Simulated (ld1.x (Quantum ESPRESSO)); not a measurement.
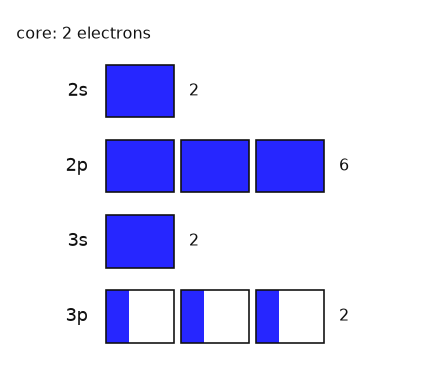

The valence shells of the reference configuration: a box for each of the 2l + 1 orbitals, shaded by the share of the shell that is filled, with the electron count at the right.

# Run report: Si, pseudopotential generation (part 1 of 2)

- system: silicon (Si, Z = 14), core [He], reference valence 2s2 2p6 3s2 3p2, valence charge 12.
- method: RRKJ potential, PBEsol, non-relativistic, made with ld1.x (Quantum ESPRESSO) 7.5

The input:
```
 &input
   title='Si', zed=14., rel=0, dft='PBESOL', iswitch=3,
   config='[Ne] 3s2 3p2',
   nld=2, rlderiv=1.00, eminld=-12.0, emaxld=5.0, deld=0.04
 /
 &inputp
   pseudotype=2, tm=.false., rho0=0.005, lloc=-1, rcloc=0.65,
   nlcc=.false.,
   file_pseudopw='Si.UPF', file_wfcaegen='ae.wfc', file_wfcncgen='nc.wfc', file_beta='beta', file_chi='chi'
 /
2
2S  1  0   2.00   0.00  0.90  0.90  0.0
2P  2  1   6.00   0.00  0.50  0.50  0.0
 &test
   configts(1)='2s2 2p6 3s2 3p2'
 /
```

Input of the test run:
```
 &input
   title='Si', zed=14., rel=0, dft='PBESOL', iswitch=2,
   config='[Ne] 3s2 3p2'
 /
 &test
   file_pseudo='Si.UPF', nconf=8,
   configts(1)='2s2 2p6 3s2 3p2',
   configts(2)='2s2 2p6 3s2 3p1',
   configts(3)='2s2 2p6 3s2 3p0',
   configts(4)='2s2 2p6 3s1 3p0',
   configts(5)='2s2 2p6 3s0 3p0',
   configts(6)='2s2 2p6 3s2 3p2.3',
   configts(7)='2s2 2p6 3s2 3p1.5',
   configts(8)='2s2 2p5 3s2 3p2'
 /
```

Launched with:
```bash
ld1.x < Si.in > Si.out
```

The program's output:
```
     Program LD1 v.7.5
     --------------------------- All-electron run ----------------------------

     Si

     atomic number is 14.00
     dft =PBESOL   lsd =0 sic =0 latt =0  beta=0.20 tr2=1.0E-14
     Exchange-correlation= PBESOL
                           (   1   4  10   8   0   0   0)
     mesh =1141 r(mesh) = 100.57892 a.u. xmin = -7.00 dx = 0.01250
     1 Ry =  13.60569312 eV

     n l     nl                  e(Ry)          e(Ha)          e(eV)
     1 0     1S 1( 2.00)      -130.6515       -65.3258     -1777.6044
     2 0     2S 1( 2.00)       -10.1776        -5.0888      -138.4739
     2 1     2P 1( 6.00)        -7.0159        -3.5080       -95.4566
     3 0     3S 1( 2.00)        -0.7882        -0.3941       -10.7240
     3 1     3P 1( 2.00)        -0.2989        -0.1494        -4.0661

     final scf error:  8.8E-15 reached in  22 iterations

     Etot =    -577.335511 Ry,    -288.667756 Ha,   -7855.049797 eV

     Ekin =     576.346310 Ry,     288.173155 Ha,    7841.591021 eV
     Encl =   -1377.203960 Ry,    -688.601980 Ha,  -18737.814443 eV
     Eh   =     263.603815 Ry,     131.801907 Ha,    3586.512611 eV
     Exc  =     -40.081676 Ry,     -20.040838 Ha,    -545.338986 eV

     normalization and overlap integrals

     s(1S/1S) =  1.000000  <r> =   0.1118  <r2> =    0.0168  r(max) =   0.0732
     s(2S/2S) =  1.000000  <r> =   0.5707  <r2> =    0.3893  r(max) =   0.4543
     s(2P/2P) =  1.000000  <r> =   0.5385  <r2> =    0.3661  r(max) =   0.3861
     s(3S/3S) =  1.000000  <r> =   2.1710  <r2> =    5.4934  r(max) =   1.7967
     s(3P/3P) =  1.000000  <r> =   2.7894  <r2> =    9.3632  r(max) =   2.1672

     ------------------------ End of All-electron run ------------------------

     --------------------- Generating NC pseudopotential ---------------------

      Generating local potential from pseudized AE potential:
      Matching radius rcloc =   0.6500

      Local pseudo, rcloc= 0.645 Estimated cut-off energy=    57.19 Ry

      Wfc   2S  rcut= 0.892  Estimated cut-off energy=       65.12 Ry
      Using 4 Bessel functions for this wfc, rho(0) = 0.005
      This function has    0 nodes for 0 < r <    0.892

      Wfc   2P  rcut= 0.502  Estimated cut-off energy=      695.86 Ry
      This function has    0 nodes for 0 < r <    0.502

     ------------------- End of pseudopotential generation -------------------

     --------------------------- All-electron run ----------------------------

     Si

     atomic number is 14.00
     dft =PBESOL   lsd =0 sic =0 latt =0  beta=0.20 tr2=1.0E-14
     Exchange-correlation= PBESOL
                           (   1   4  10   8   0   0   0)
     mesh =1141 r(mesh) = 100.57892 a.u. xmin = -7.00 dx = 0.01250
     1 Ry =  13.60569312 eV

     n l     nl                  e(Ry)          e(Ha)          e(eV)
     1 0     1S 1( 2.00)      -130.6515       -65.3258     -1777.6044
     2 0     2S 1( 2.00)       -10.1776        -5.0888      -138.4739
     2 1     2P 1( 6.00)        -7.0159        -3.5080       -95.4566
     3 0     3S 1( 2.00)        -0.7882        -0.3941       -10.7240
     3 1     3P 1( 2.00)        -0.2989        -0.1494        -4.0661

     final scf error:  8.8E-15 reached in  22 iterations

     Etot =    -577.335511 Ry,    -288.667756 Ha,   -7855.049797 eV

     Ekin =     576.346310 Ry,     288.173155 Ha,    7841.591021 eV
     Encl =   -1377.203960 Ry,    -688.601980 Ha,  -18737.814443 eV
     Eh   =     263.603815 Ry,     131.801907 Ha,    3586.512611 eV
     Exc  =     -40.081676 Ry,     -20.040838 Ha,    -545.338986 eV

     normalization and overlap integrals

     s(1S/1S) =  1.000000  <r> =   0.1118  <r2> =    0.0168  r(max) =   0.0732
     s(2S/2S) =  1.000000  <r> =   0.5707  <r2> =    0.3893  r(max) =   0.4543
     s(2P/2P) =  1.000000  <r> =   0.5385  <r2> =    0.3661  r(max) =   0.3861
     s(3S/3S) =  1.000000  <r> =   2.1710  <r2> =    5.4934  r(max) =   1.7967
     s(3P/3P) =  1.000000  <r> =   2.7894  <r2> =    9.3632  r(max) =   2.1672

     ------------------------ End of All-electron run ------------------------

     Computing logarithmic derivative in   1.00472
     Computing logarithmic derivative in   1.00472
     Computing the partial wave expansion
     R is outside the sphere for l=    0 j= 0.00
     R is outside the sphere for l=    1 j= 0.00

     ---------------------- Testing the pseudopotential ----------------------

     Si

     atomic number is 14.00   valence charge is 12.00
     dft =PBESOL   lsd =0 sic =0 latt =0  beta=0.20 tr2=1.0E-14
     mesh =1141 r(mesh) = 100.57892 xmin = -7.00 dx = 0.01250

     n l     nl             e AE (Ry)        e PS (Ry)    De AE-PS (Ry)
     1 0     2S   1( 2.00)      -10.17764      -10.17764        0.00000
     2 1     2P   1( 6.00)       -7.01593       -7.01593        0.00000
     2 0     3S   1( 2.00)       -0.78820       -0.76790       -0.02030  !
     3 1     3P   1( 2.00)       -0.29886       -0.29751       -0.00135

     eps = 1.1E-15  iter = 19

     Etot =    -577.335511 Ry,    -288.667756 Ha,   -7855.049797 eV
     Etotps =  -200.920781 Ry,    -100.460390 Ha,   -2733.666487 eV

     Ekin =     162.679037 Ry,      81.339519 Ha,    2213.361059 eV
     Encl =    -431.578021 Ry,    -215.789010 Ha,   -5871.918108 eV
     Ehrt =     143.083859 Ry,      71.541929 Ha,    1946.755071 eV
     Ecxc =     -21.937149 Ry,     -10.968574 Ha,    -298.470115 eV
     Epseu=     -53.168507 Ry,     -26.584254 Ha,    -723.394394 eV

     ---------------------- End of pseudopotential test ----------------------
```

Output of the test run (extracts):
```
     ---------------------- Testing the pseudopotential ----------------------

     Si

     atomic number is 14.00   valence charge is 12.00
     dft =PBESOL   lsd =0 sic =0 latt =0  beta=0.20 tr2=1.0E-14
     mesh =1141 r(mesh) = 100.57892 xmin = -7.00 dx = 0.01250

     n l     nl             e AE (Ry)        e PS (Ry)    De AE-PS (Ry)
     1 0     2S   1( 2.00)      -10.17764      -10.17764        0.00000
     2 1     2P   1( 6.00)       -7.01593       -7.01593        0.00000
     2 0     3S   1( 2.00)       -0.78820       -0.76790       -0.02030  !
     3 1     3P   1( 2.00)       -0.29886       -0.29751       -0.00135

     eps = 2.7E-15  iter = 24

     Etot =    -577.335511 Ry,    -288.667756 Ha,   -7855.049796 eV
     Etotps =  -200.920781 Ry,    -100.460390 Ha,   -2733.666487 eV

     Ekin =     162.679037 Ry,      81.339519 Ha,    2213.361058 eV
     Encl =    -431.578021 Ry,    -215.789010 Ha,   -5871.918108 eV
     Ehrt =     143.083859 Ry,      71.541929 Ha,    1946.755071 eV
     Ecxc =     -21.937149 Ry,     -10.968574 Ha,    -298.470115 eV
     Epseu=     -53.168507 Ry,     -26.584254 Ha,    -723.394394 eV

     ---------------------- End of pseudopotential test ----------------------

     ---------------------- Testing the pseudopotential ----------------------

     Si

     atomic number is 14.00   valence charge is 12.00
     dft =PBESOL   lsd =0 sic =0 latt =0  beta=0.20 tr2=1.0E-14
     mesh =1141 r(mesh) = 100.57892 xmin = -7.00 dx = 0.01250

     n l     nl             e AE (Ry)        e PS (Ry)    De AE-PS (Ry)
     1 0     2S   1( 2.00)      -10.87537      -10.87372       -0.00165
     2 1     2P   1( 6.00)       -7.71479       -7.71419       -0.00060
     2 0     3S   1( 2.00)       -1.39186       -1.36747       -0.02440  !
     3 1     3P   1( 1.00)       -0.85537       -0.85265       -0.00272

     eps = 1.2E-15  iter = 21

     Etot =    -576.767839 Ry,    -288.383920 Ha,   -7847.326223 eV
     Etotps =  -200.355154 Ry,    -100.177577 Ha,   -2725.970744 eV
     dEtot_ae =       0.567672 Ry
     dEtot_ps =       0.565627 Ry,   Delta E=       0.002045 Ry

     Ekin =     161.860472 Ry,      80.930236 Ha,    2202.223912 eV
     Encl =    -423.096938 Ry,    -211.548469 Ha,   -5756.527102 eV
     Ehrt =     135.335977 Ry,      67.667989 Ha,    1841.339775 eV
     Ecxc =     -21.472457 Ry,     -10.736228 Ha,    -292.147654 eV
     Epseu=     -52.982209 Ry,     -26.491104 Ha,    -720.859676 eV

     ---------------------- End of pseudopotential test ----------------------

     ---------------------- Testing the pseudopotential ----------------------

     Si

     atomic number is 14.00   valence charge is 12.00
     dft =PBESOL   lsd =0 sic =0 latt =0  beta=0.20 tr2=1.0E-14
     mesh =1141 r(mesh) = 100.57892 xmin = -7.00 dx = 0.01250

     n l     nl             e AE (Ry)        e PS (Ry)    De AE-PS (Ry)
     1 0     2S   1( 2.00)      -11.74233      -11.73885       -0.00348
     2 1     2P   1( 6.00)       -8.58408       -8.58361       -0.00047
     2 0     3S   1( 2.00)       -2.08958       -2.06024       -0.02935  !
     3 1     3P   1( 0.00)       -1.50569       -1.50199       -0.00370

     eps = 4.1E-15  iter = 22

     Etot =    -575.593647 Ry,    -287.796823 Ha,   -7831.350524 eV
     Etotps =  -199.184236 Ry,     -99.592118 Ha,   -2710.039585 eV
     dEtot_ae =       1.741864 Ry
     dEtot_ps =       1.736545 Ry,   Delta E=       0.005319 Ry

     Ekin =     160.320649 Ry,      80.160325 Ha,    2181.273558 eV
     Encl =    -412.449339 Ry,    -206.224669 Ha,   -5611.659131 eV
     Ehrt =     126.512551 Ry,      63.256275 Ha,    1721.290942 eV
     Ecxc =     -20.917143 Ry,     -10.458571 Ha,    -284.592222 eV
     Epseu=     -52.650955 Ry,     -26.325477 Ha,    -716.352731 eV

     ---------------------- End of pseudopotential test ----------------------

     ---------------------- Testing the pseudopotential ----------------------

     Si

     atomic number is 14.00   valence charge is 12.00
     dft =PBESOL   lsd =0 sic =0 latt =0  beta=0.20 tr2=1.0E-14
     mesh =1141 r(mesh) = 100.57892 xmin = -7.00 dx = 0.01250

     n l     nl             e AE (Ry)        e PS (Ry)    De AE-PS (Ry)
     1 0     2S   1( 2.00)      -12.84761      -12.82343       -0.02417  !
     2 1     2P   1( 6.00)       -9.69138       -9.67042       -0.02096  !
     2 0     3S   1( 1.00)       -2.88659       -2.84497       -0.04162  !
     3 1     3P   1( 0.00)       -2.25617       -2.24629       -0.00988  !

     eps = 7.7E-15  iter = 22

     Etot =    -573.107246 Ry,    -286.553623 Ha,   -7797.521315 eV
     Etotps =  -196.733047 Ry,     -98.366523 Ha,   -2676.689463 eV
     dEtot_ae =       4.228265 Ry
     dEtot_ps =       4.187734 Ry,   Delta E=       0.040531 Ry

     Ekin =     159.116754 Ry,      79.558377 Ha,    2164.893727 eV
     Encl =    -399.212144 Ry,    -199.606072 Ha,   -5431.557920 eV
     Ehrt =     116.444821 Ry,      58.222411 Ha,    1584.312506 eV
     Ecxc =     -20.278806 Ry,     -10.139403 Ha,    -275.907213 eV
     Epseu=     -52.803672 Ry,     -26.401836 Ha,    -718.430563 eV

     ---------------------- End of pseudopotential test ----------------------

     ---------------------- Testing the pseudopotential ----------------------

     Si

     atomic number is 14.00   valence charge is 12.00
     dft =PBESOL   lsd =0 sic =0 latt =0  beta=0.20 tr2=1.0E-14
     mesh =1141 r(mesh) = 100.57892 xmin = -7.00 dx = 0.01250

     n l     nl             e AE (Ry)        e PS (Ry)    De AE-PS (Ry)
     1 0     2S   1( 2.00)      -14.05455      -14.00334       -0.05121  !
     2 1     2P   1( 6.00)      -10.90094      -10.85288       -0.04806  !
     2 0     3S   1( 0.00)       -3.65934       -3.59790       -0.06144  !
     3 1     3P   1( 0.00)       -2.97546       -2.95453       -0.02093  !

     eps = 3.3E-15  iter = 21

     Etot =    -569.821438 Ry,    -284.910719 Ha,   -7752.815615 eV
     Etotps =  -193.497346 Ry,     -96.748673 Ha,   -2632.665515 eV
     dEtot_ae =       7.514074 Ry
     dEtot_ps =       7.423435 Ry,   Delta E=       0.090639 Ry

     Ekin =     157.561650 Ry,      78.780825 Ha,    2143.735455 eV
     Encl =    -384.750138 Ry,    -192.375069 Ha,   -5234.792307 eV
     Ehrt =     106.432913 Ry,      53.216456 Ha,    1448.093549 eV
     Ecxc =     -19.712920 Ry,      -9.856460 Ha,    -268.207935 eV
     Epseu=     -53.028851 Ry,     -26.514426 Ha,    -721.494276 eV

     ---------------------- End of pseudopotential test ----------------------

     ---------------------- Testing the pseudopotential ----------------------

     Si

     atomic number is 14.00   valence charge is 12.00
     dft =PBESOL   lsd =0 sic =0 latt =0  beta=0.20 tr2=1.0E-14
     mesh =1141 r(mesh) = 100.57892 xmin = -7.00 dx = 0.01250

     n l     nl             e AE (Ry)        e PS (Ry)    De AE-PS (Ry)
     1 0     2S   1( 2.00)      -10.00844      -10.00889        0.00045
     2 1     2P   1( 6.00)       -6.84658       -6.84688        0.00030
     2 0     3S   1( 2.00)       -0.63325       -0.61392       -0.01933  !
     3 1     3P   1( 2.30)       -0.15718       -0.15624       -0.00095

     eps = 7.2E-15  iter = 27

     Etot =    -577.403557 Ry,    -288.701778 Ha,   -7855.975602 eV
     Etotps =  -200.988485 Ry,    -100.494242 Ha,   -2734.587646 eV
     dEtot_ae =      -0.068046 Ry
     dEtot_ps =      -0.067704 Ry,   Delta E=      -0.000342 Ry

     Ekin =     162.796098 Ry,      81.398049 Ha,    2214.953757 eV
     Encl =    -433.618819 Ry,    -216.809410 Ha,   -5899.684586 eV
     Ehrt =     145.081642 Ry,      72.540821 Ha,    1973.936298 eV
     Ecxc =     -22.048966 Ry,     -11.024483 Ha,    -299.991471 eV
     Epseu=     -53.198440 Ry,     -26.599220 Ha,    -723.801644 eV

     ---------------------- End of pseudopotential test ----------------------
```

(Continued in part 2.) Outcome of the run: generated, with a ghost state; 2p isn't converged at 400 Ry in the Bessel test; the pseudo-atom misses its reference levels by up to 0.28 eV (3s, which has no pseudo-wave of its own).

Time and hardware: the run behind this needed 1 s of wall time on one thread (processor not recorded).
